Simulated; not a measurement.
# Yb$_{3}$PbO: single-point calculation

System: Yb$_{3}$PbO (Pm-3m, 5 atoms in the cell).
Method: DFT, PBE, plane waves, PAW, spin-polarised.

The structure was built on a prototype by a generator; it need not be a known phase. Figures and captions count atoms from 1; the log counts them from 0 in places.

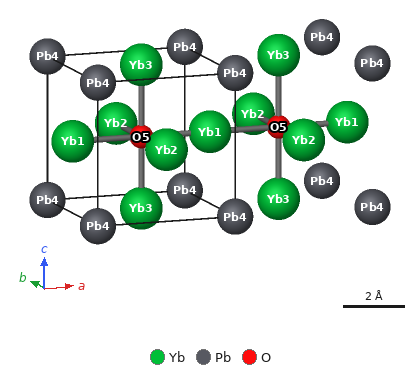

The structure as given in the input (ball-and-stick view of the cell of the calculation, repeated 2 × 1 × 1, seen slightly off an axis; atoms are numbered from 1 in the order of the input). An atom can appear more than once, as a periodic image.

### Results in brief

| quantity | value |
| --- | --- |
| outcome | converged |
| space group (tolerance 0.01 Å) | Pm-3m (221) |
| electrons treated | 92 |
| free energy | −53863.7033 eV |
| Fermi energy | 14.172 eV |
| gap on the k-point mesh | none (metallic) |
| net moment of the cell | 0.00 μB |
| integrated absolute moment | 0.00 μB |
| pressure | −0.05 GPa |
| largest force (length of the vector) | under 0.001 eV/Å |
| hardware | 8 threads of Intel Xeon (Sapphire Rapids), 32 GiB of memory available, shared host |
| wall time | 7.1 s (CPU time 46 s) |
| peak memory | 1 GiB |

### Notes

Settings chosen away from the usual ones: magnetization set to {"spin_polarized": true}; basis.ecutrho_ratio set to 6. Warnings of the run: some starting moments were not kept. Spin–orbit coupling is left out, which matters for Pb.

### Input file
```yaml
crystal:
  lattice:
    - [4.8405615917, 0.0, 0.0]
    - [0.0, 4.8405615917, 0.0]
    - [0.0, 0.0, 4.8405615917]
  atoms:
    - { symbol: Yb, position: [0.0, 0.5, 0.5], spin: 2.0 }
    - { symbol: Yb, position: [0.5, 0.0, 0.5], spin: 3.0 }
    - { symbol: Yb, position: [0.5, 0.5, 0.0], spin: 3.0 }
    - { symbol: Pb, position: [0.0, 0.0, 0.0], spin: 2.0 }
    - { symbol: O, position: [0.5, 0.5, 0.5], spin: 1.0 }
basis:
  ecutwfc: 420
  ecutrho_ratio: 6
kpoints:
  mp_grid: { grid: [6, 6, 6] }
hamiltonian:
  xc: pbe
scf:
  occupations: { method: gaussian, width: 0.05 }
output:
  forces: true
  eigenvalues: true
  stress: true
magnetization:
  spin_polarized: true
```

Run as:
```bash
dft run input.yaml --threads 8 --pin off --max-ram 14336MiB --backend cpu --events-out ev --progress --plain --runs-dir out
```

### The program's output
```
Warning: where an SCF of this run starts from atoms to list the orders of its open shells, Yb (site 0, from 0) starts with 0.44 μB on its 4f shell and 0.44 μB on its 5d shell, in the place of the 2.00 μB that the deck gives it: its open shells can hold no more by Hund's first rule. To start from spheres of the given moment, type scf.initial_density.shell_occupations: []
Warning: where an SCF of this run starts from atoms to list the orders of its open shells, Yb (sites 1, 2, from 0) starts with 0.44 μB on its 4f shell and 0.44 μB on its 5d shell, in the place of the 3.00 μB that the deck gives it: its open shells can hold no more by Hund's first rule. To start from spheres of the given moment, type scf.initial_density.shell_occupations: []
Engine: dft, x86_64-unknown-linux-gnu
Pseudopotentials: kind: paw
Pseudopotential: Yb, paw, valence charge 24, recommended cutoff 420 eV (normal), Yb.paw
Pseudopotential: Pb, paw, valence charge 14, recommended cutoff 420 eV (normal), Pb.paw
Pseudopotential: O, paw, valence charge 6, recommended cutoff 420 eV (normal), O.paw
Functional definition: PBE
  parameter kappa = 0.804
  parameter beta = 0.06672455060314922
  exchange = pbe_x(kappa = kappa, mu = beta*pi^2/3)
  correlation = pbe_c(beta = beta)
Crystal: 5 atoms, lattice volume = 113.419 Å³
Basis set: ecut = 420 eV, 2205 PW (Γ), exchange–correlation on 80×80×80 points (8 copies of the dense FFT grid, shifted against one another)
Bands: 62, of which v1, the nominal top of the filled ones, is band 46 counted from 1 (45 counted from 0)
Symmetry: 16 space group operations
Space group: P4/mmm (ITA 123), of the structure as read, at distance tolerance 4.8e-5 Å
Magnetic group: BNS 123.339 (UNI 999), of the structure as read, at distance tolerance 4.8e-5 Å
k-points: 40 of 216
Non-local potential: Yb, projectors of the file, l = 0: 3, l = 1: 2, l = 2: 2, l = 3: 3
Non-local potential: Pb, projectors of the file, l = 0: 2, l = 1: 2, l = 2: 2, l = 3: 2
Non-local potential: O, projectors of the file, l = 0: 2, l = 1: 2, l = 2: 1
PAW form: soft (Blöchl's): semilocal exchange-correlation on the pseudo side does not see the compensation charge
PAW one-centre angular grid: Yb, 590 points (default); XC on 64 Gauss nodes
PAW one-centre angular grid: Pb, 590 points (default); XC on 64 Gauss nodes
PAW one-centre angular grid: O, 110 points (default); XC on 64 Gauss nodes
Initial density: superposition of atomic densities (chi_scale 0.1, normalization cell, long waves kept (reshape's long-wave potential 0.12 eV rms))
Starting moments: Σ|m| = 11 μB on 5 of 5 sites
Initial wavefunctions: pseudopotential atomic-orbital guess
Functional: x = pbe(κ = 0.804, μ = 0.2195149727645171), c = pbe(β = 0.06672455060314922)
SCF iter   1: F=—  HF=-53862.230724 eV  |F-HF|=—  |Δ(HF+E_count)|=         —  Δρ=7.07e-2 (↑7.07e-2 ↓4.27e-2)  dr2=4.64e0  dr2_m=2.95e0  M=0.298 μB ∫|m|=0.741 μB  β_m=0.30  ethr=3.10e-3  ⟨swp⟩=5.9  Hψ=18624  notcnv=0
Mixer restart at iter 1: flushing history
preconditioner: auto → Kerker (q_TF=auto, 2.635 Å⁻¹)  [metal: Δε(μ)=0.006 eV  Ē_g=12.487 eV  σ=0.050 eV  W_gap=0.07  n_scr=32 (ndim 8)  ℏωp=32.3 eV  f_vac=0.000  D(μ)=8.11/eV (n_scr^D=80)]
spin=Collinear: Kerker preconditioning applied to the charge; magnetization (m = ρ↑ − ρ↓) channel mixes plain (no charge-response kernel on spin).
SCF iter   2: F=—  HF=-53862.658330 eV  |F-HF|=—  |Δ(HF+E_count)|=   4.28e-1  Δρ=4.12e-2 (↑4.12e-2 ↓3.51e-2)  dr2=2.60e0  dr2_m=1.33e0  M=0.262 μB ∫|m|=0.532 μB  β_m=0.53  ethr=3.10e-3  ⟨swp⟩=3.0  Hψ=8617  notcnv=0  defer=577
SCF iter   3: F=—  HF=-53864.175541 eV  |F-HF|=—  |Δ(HF+E_count)|=         —  Δρ=2.59e-2 (↑2.59e-2 ↓1.27e-2)  dr2=1.90e0  dr2_m=1.77e-1  M=-0.092 μB ∫|m|=0.461 μB  β_m=0.53  ethr=2.82e-3  ⟨swp⟩=3.2  Hψ=9595  notcnv=0  defer=573
Mixer restart at iter 3: flushing history
SCF iter   4: F=—  HF=-53864.034662 eV  |F-HF|=—  |Δ(HF+E_count)|=   1.41e-1  Δρ=2.05e-2 (↑1.65e-2 ↓2.05e-2)  dr2=1.16e0  dr2_m=1.64e-2  M=-0.051 μB ∫|m|=0.270 μB  β_m=0.41  ethr=2.07e-3  ⟨swp⟩=3.5  Hψ=12094  notcnv=0  defer=572
SCF iter   5: F=—  HF=-53863.595651 eV  |F-HF|=—  |Δ(HF+E_count)|=   4.39e-1  Δρ=7.20e-3 (↑6.13e-3 ↓7.20e-3)  dr2=4.28e-1  dr2_m=1.52e-2  M=-0.062 μB ∫|m|=0.269 μB  β_m=0.58  ethr=1.26e-3  ⟨swp⟩=3.6  Hψ=13056  notcnv=0  defer=580
SCF iter   6: F=—  HF=-53863.591527 eV  |F-HF|=—  |Δ(HF+E_count)|=   4.12e-3  Δρ=5.56e-3 (↑5.56e-3 ↓2.57e-3)  dr2=8.53e-2  dr2_m=4.49e-3  M=-0.028 μB ∫|m|=0.104 μB  β_m=0.79  ethr=4.65e-4  ⟨swp⟩=2.4  Hψ=7452  notcnv=0  defer=580
SCF iter   7: F=—  HF=-53863.692965 eV  |F-HF|=—  |Δ(HF+E_count)|=   1.01e-1  Δρ=2.48e-3 (↑2.48e-3 ↓2.39e-3)  dr2=2.93e-2  dr2_m=3.58e-5  M=0.001 μB ∫|m|=0.008 μB  β_m=0.83  ethr=9.27e-5  ⟨swp⟩=3.1  Hψ=9481  notcnv=0  defer=580
SCF iter   8: F=—  HF=-53863.701838 eV  |F-HF|=—  |Δ(HF+E_count)|=   8.87e-3  Δρ=1.40e-3 (↑1.40e-3 ↓1.22e-3)  dr2=7.73e-3  dr2_m=1.83e-5  M=0.000 μB ∫|m|=0.005 μB  β_m=0.72  ethr=3.18e-5  ⟨swp⟩=2.8  Hψ=10239  notcnv=0  defer=576
SCF iter   9: F=—  HF=-53863.703586 eV  |F-HF|=—  |Δ(HF+E_count)|=   1.75e-3  Δρ=9.87e-4 (↑9.87e-4 ↓8.98e-4)  dr2=3.68e-3  dr2_m=1.29e-5  M=0.000 μB ∫|m|=0.003 μB  β_m=0.57  ethr=8.40e-6  ⟨swp⟩=3.0  Hψ=10178  notcnv=0  defer=580
SCF iter  10: F=—  HF=-53863.703250 eV  |F-HF|=—  |Δ(HF+E_count)|=   3.36e-4  Δρ=2.62e-4 (↑2.62e-4 ↓2.48e-4)  dr2=3.39e-4  dr2_m=1.70e-6  M=0.000 μB ∫|m|=0.001 μB  β_m=0.78  ethr=4.00e-6  ⟨swp⟩=2.0  Hψ=8948  notcnv=0  defer=580
SCF iter  11: F=—  HF=-53863.703487 eV  |F-HF|=—  |Δ(HF+E_count)|=   2.36e-4  Δρ=8.03e-5 (↑7.89e-5 ↓8.03e-5)  dr2=3.49e-5  dr2_m=9.21e-8  M=0.000 μB ∫|m|=0.000 μB  β_m=0.89  ethr=3.68e-7  ⟨swp⟩=2.0  Hψ=8701  notcnv=0  defer=580
SCF iter  12: F=—  HF=-53863.703338 eV  |F-HF|=—  |Δ(HF+E_count)|=   1.48e-4  Δρ=3.25e-5 (↑3.25e-5 ↓2.71e-5)  dr2=3.12e-6  dr2_m=9.79e-8  M=-0.000 μB ∫|m|=0.000 μB  β_m=0.94  ethr=3.79e-8  ⟨swp⟩=2.0  Hψ=8652  notcnv=0  defer=581
SCF iter  13: F=—  HF=-53863.703344 eV  |F-HF|=—  |Δ(HF+E_count)|=   5.37e-6  Δρ=1.72e-5 (↑1.23e-5 ↓1.72e-5)  dr2=1.20e-6  dr2_m=1.04e-8  M=-0.000 μB ∫|m|=0.000 μB  β_m=0.80  ethr=3.39e-9  ⟨swp⟩=3.1  Hψ=10543  notcnv=0  defer=580
SCF iter  14: F=—  HF=-53863.703343 eV  |F-HF|=—  |Δ(HF+E_count)|=   4.27e-7  Δρ=7.85e-6 (↑7.85e-6 ↓6.92e-6)  dr2=2.64e-7  dr2_m=5.05e-10  M=-0.000 μB ∫|m|=0.000 μB  β_m=0.85  ethr=1.31e-9  ⟨swp⟩=2.0  Hψ=8453  notcnv=0  defer=581
SCF iter  15: F=—  HF=-53863.703343 eV  |F-HF|=—  |Δ(HF+E_count)|=   3.57e-7  Δρ=2.58e-6 (↑2.58e-6 ↓2.46e-6)  dr2=4.45e-8  dr2_m=4.86e-11  M=-0.000 μB ∫|m|=0.000 μB  β_m=0.89  ethr=2.86e-10  ⟨swp⟩=2.1  Hψ=8602  notcnv=0  defer=581
SCF iter  16: F=-53863.703343 eV  HF=-53863.703343 eV  |F-HF|=2.64e-8  |Δ(HF+E_count)|=   3.22e-8  Δρ=2.56e-6 (↑2.56e-6 ↓2.55e-6)  dr2=2.75e-8  dr2_m=1.41e-12  M=0.000 μB ∫|m|=0.000 μB  ethr=4.84e-11  ⟨swp⟩=11.3  Hψ=28472  notcnv=0
SCF 1 converged in 16 iterations: F = -53863.703343 eV  dr2 = 2.75e-8
  greatest PAW one-centre occupation: 0.996 electrons in one spin orbital (limit 2), on the Yb atom at site 2 (counted from 0), in its partial waves of l = 0
```

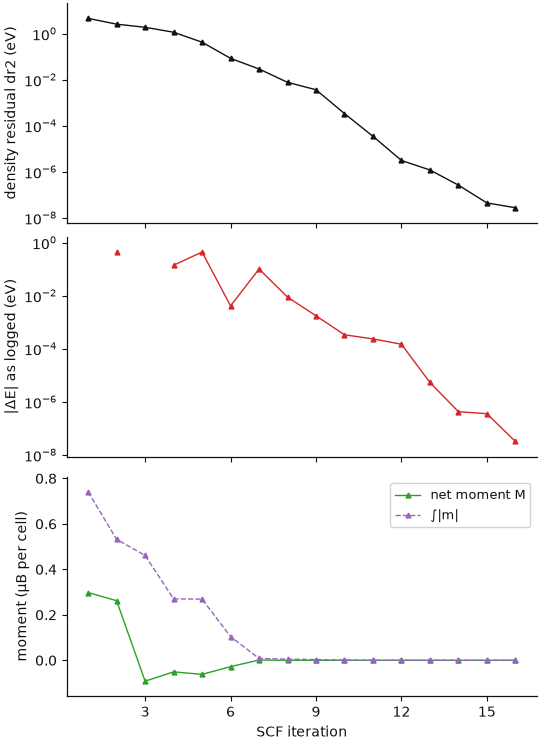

Convergence of the self-consistent field: density residual dr2, size of the energy change and magnetic moment against the SCF iteration. The residual falls at every step. The net moment goes from 0.3 to 0.0 μB per cell, and ∫|m| falls to zero.

```
WARN: the starting moments were not kept: the SCF closed with an absolute magnetisation of 2.4e-6 μB, where they sum to 11 μB in size (5 sites). That is at most 0.1 of that sum. Measured as dr2_m measures the in/out step, that magnetisation stands 7.2e-13 eV from none, at or under the dr2_threshold of 1.0e-7 eV: it is no larger than a step whose dr2_m would equal this threshold. The system may hold no moment; this SCF shows only that its start led to no more than that. To try another start: raise the starting moments (crystal.atoms[].spin, magnetization.per_species, magnetization.initial_magnetization, or on a non-collinear deck that types none of these the spinor_matrix: blocks that start its atoms; where the total moment is fixed, keep their sum and leave initial_magnetization as it is; typed ones take the place of any that the run laid by itself, positive ones on a crystal's lanthanoids without a Hubbard term where scf.initial_density.shell_occupations: [] is typed) or, if the notice of its spin-set hold's release reads "site moments contracting" or "site moments show no strong build", lengthen the hold (scf.mixing.spin_hold: { on: { confirm: 4 } }). Each may lead to a state that holds a moment. A second SCF, from the converged charge density, with the starting moments and any scf.initial_density.shell_occupations laid on it anew, would have followed, and was not run: the deck does not ask for one (magnetization.retry_lost_moments is false, the default). To let it run, set magnetization.retry_lost_moments: true and run the deck again, where that key's refused combinations let it; where memory then withholds it, that run's warning says so.
SCF converged after 16 iterations
Magnetization: 0.0000 μB (46.0000 up, 46.0000 down)
Absolute magnetization: 0.0000 μB (∫|ρ↑−ρ↓|, with the PAW one-centre terms)
Spin contamination: 0.0000 ħ² per cell (⟨S²⟩ above its minimum at these occupations)
Per-site moments (μB) at R_I (Å): [(-1.4107325064844675e-7, 0.9983658282881251), (-1.6913603712921839e-7, 0.9983658282881251), (-1.6913603730286099e-7, 0.9983658282881251), (-1.7188104680646638e-7, 1.4119024945749152), (-2.8781938765953706e-7, 0.9983658282881251)]
Free energy (F): -53863.703343 eV
Harris-Foulkes:  -53863.703343 eV  (|F-HF|=2.64e-8)
Internal energy: -53863.701466 eV  (E = F + TS)
E sigma→0 (E₀):  -53863.702405 eV
Entropy (-TS):   -0.001878 eV (-0.376 meV/atom)
Fermi energy:    14.172264 eV
--- Per-component energies (eV) ---
  E_band       = 289.989405
  E_kinetic    = 1540.710119
  E_local      = -18965.152357  (includes V_loc(G=0)·N_el)
  E_nonlocal   = 2046.007065
  E_hartree    = 8270.054578
  E_xc         = -788.573189
  E_vxc        = -842.786692  (∫ρ·V_xc dr)
  E_paw        = -32630.368713  (= ΣΔE_a)
  E_vpaw       = -28.905639  (= ΣTr[D̂ρ^β])
  E_aug_tail   = 0.000535  (compensation charges beyond the density's cutoff)
  E_ewald      = -13336.379505
  E_smearing   = -0.001878  (= −TS)
  E_closure    = 0.000000  (closes the sum)
  Σ components = -53863.703343   (vs F -53863.703343, Δ=0.00e0)
--- Forces (eV/Å), atoms counted from 1 ---
  atom   1  Yb     0.00000000     0.00000000     0.00000000
  atom   2  Yb    -0.00000000    -0.00000000     0.00000000
  atom   3  Yb    -0.00000000     0.00000000     0.00000000
  atom   4  Pb    -0.00000000     0.00000000     0.00000000
  atom   5  O     -0.00000000     0.00000000     0.00000000
  max |Σ_I F_I| component: 8.13e-29 eV/Å
--- Stress (GPa, compression-positive) ---
       -0.049512      -0.000000       0.000000
        0.000000      -0.049344       0.000000
        0.000000       0.000000      -0.049344
  P = ⅓ Tr σ = -0.0494 GPa (-0.494 kbar)
--- Band table (eV; the first three rows and the last of 80) ---
  k-point 0 ↑: bands = ["-37.3181", "-37.2660", "-37.2659", "-10.0234", "-10.0234", "-10.0234", "-9.6882", "-9.6882", "-9.6882", "-9.5059", "-9.5059", "-9.5059", "-5.3799", "-2.2525", "-2.2525", "-2.2525", "-2.2438", "-2.2438", "4.9700", "9.5518", "9.5518", "9.5518", "13.4671", "13.4671", "13.4671", "13.5388", "13.5388", "13.7972", "13.8833", "13.8833", "13.8833", "13.9338", "13.9338", "13.9338", "13.9766", "13.9766", "13.9766", "13.9909", "13.9910", "14.0029", "14.0029", "14.0029", "14.0222", "14.0222", "14.0222", "14.4461", "14.4461", "14.4461", "14.4823", "14.7605", "14.7605", "14.7605", "18.4370", "18.4370", "18.4370", "18.8627", "20.2148", "20.2148", "21.8845", "22.4788", "22.4788", "22.4788"]
  k-point 1 ↑: bands = ["-37.3150", "-37.2690", "-37.2659", "-10.0138", "-10.0043", "-10.0042", "-9.6953", "-9.6953", "-9.6914", "-9.5718", "-9.5199", "-9.5199", "-5.2657", "-2.2523", "-2.2493", "-2.2493", "-2.2409", "-2.2396", "5.1018", "9.2365", "9.5208", "9.5208", "12.0879", "13.3127", "13.3127", "13.7088", "13.7986", "13.8000", "13.8837", "13.8837", "13.8897", "13.9300", "13.9300", "13.9384", "13.9432", "13.9580", "13.9580", "13.9874", "13.9874", "13.9892", "13.9909", "14.0195", "14.0195", "14.0697", "14.0705", "14.1625", "14.1625", "14.3728", "14.5806", "15.4401", "15.4401", "16.2676", "18.1265", "18.6512", "18.6513", "18.8085", "20.1159", "20.3354", "20.7822", "21.1788", "21.1789", "21.9484"]
  k-point 2 ↑: bands = ["-37.3071", "-37.2769", "-37.2659", "-9.9798", "-9.9584", "-9.9584", "-9.7173", "-9.7173", "-9.7119", "-9.6978", "-9.5474", "-9.5474", "-5.0395", "-2.2519", "-2.2430", "-2.2430", "-2.2352", "-2.2311", "5.4044", "8.6743", "9.4611", "9.4611", "10.7111", "13.0311", "13.0311", "13.8101", "13.8348", "13.8484", "13.8764", "13.8833", "13.8833", "13.8956", "13.9116", "13.9116", "13.9419", "13.9419", "13.9475", "13.9674", "13.9674", "13.9765", "13.9907", "14.0169", "14.0170", "14.0408", "14.0642", "14.0642", "14.6318", "14.8544", "15.0455", "16.5062", "16.5062", "17.1616", "17.5386", "18.3947", "18.6724", "18.7179", "18.7179", "20.4092", "20.4514", "20.4514", "21.1060", "22.1065"]
  k-point 39 ↓: bands = ["-37.2830", "-37.2830", "-37.2829", "-10.6511", "-9.9594", "-9.9593", "-9.9593", "-9.5232", "-9.5231", "-9.5231", "-9.4866", "-9.4866", "-4.2178", "-2.2585", "-2.2585", "-2.2585", "-2.2194", "-2.2194", "5.7940", "7.9909", "7.9909", "7.9909", "12.5076", "12.5076", "12.5076", "13.8099", "13.8100", "13.8100", "13.8675", "13.8675", "13.8828", "13.8828", "13.8828", "13.9178", "13.9566", "13.9567", "13.9567", "14.0062", "14.0062", "14.0237", "14.0237", "14.0237", "14.0387", "14.0387", "14.0387", "14.0440", "14.5299", "14.5299", "14.5299", "16.8897", "16.8897", "16.8897", "17.7786", "19.2096", "19.2096", "19.4420", "20.5807", "20.5807", "20.5807", "21.8418", "21.8418", "21.8418"]
```

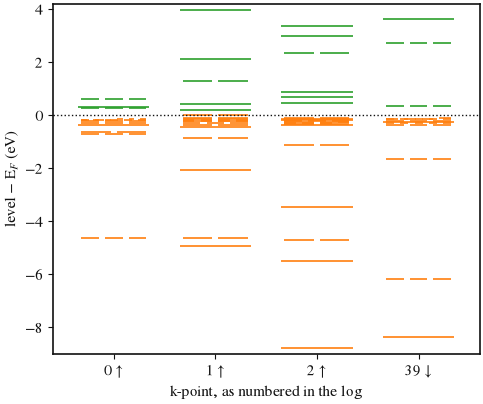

Kohn–Sham levels near the Fermi level (dotted) at the few k-points that the log prints; levels within 0.02 eV of each other stand side by side. The system is metallic on the full mesh.
